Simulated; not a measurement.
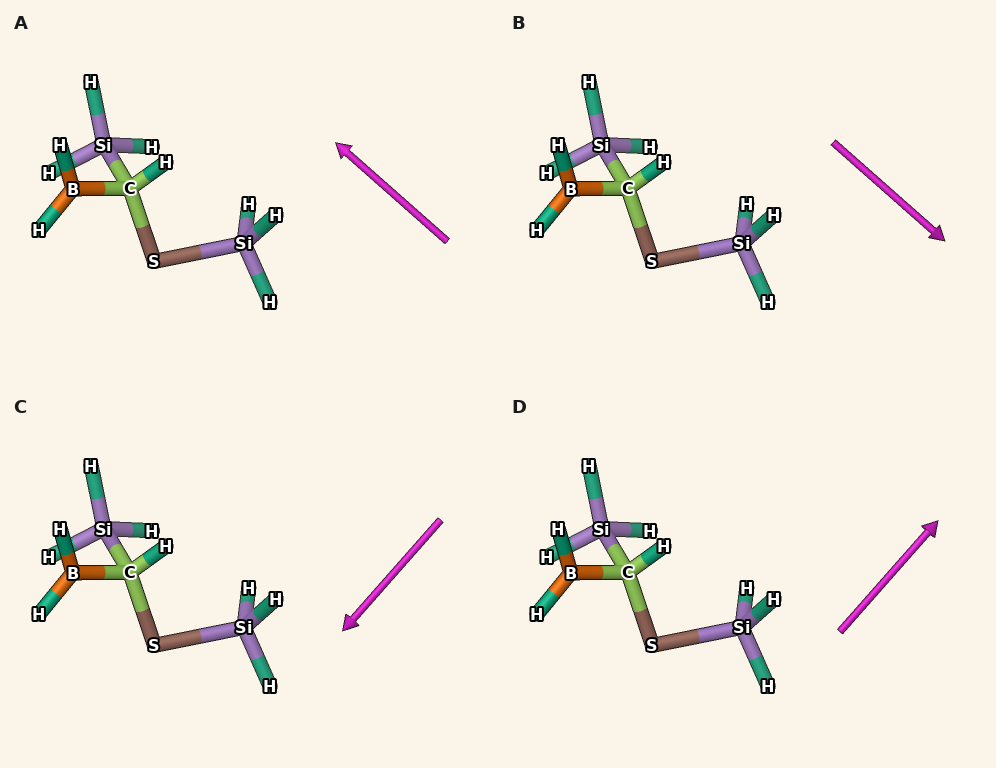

The same molecule four times, each with an arrow. The geometry was computed by an optimisation with PBE0-D4/def2-TZVP. No frequency run is at hand to confirm it as a minimum. Method: RKS PBE-D4/def2-TZVPP.

**Which arrow points along the dipole moment, from the negative to the positive end?**

D. The dipole moment is 1.37 D.

The PBE-D4/def2-TZVPP single point behind this (14 atoms in its input) took 4.5 s on 4 threads of Arm Neoverse V1. The host was shared, so the time is rough. The program was a development build.
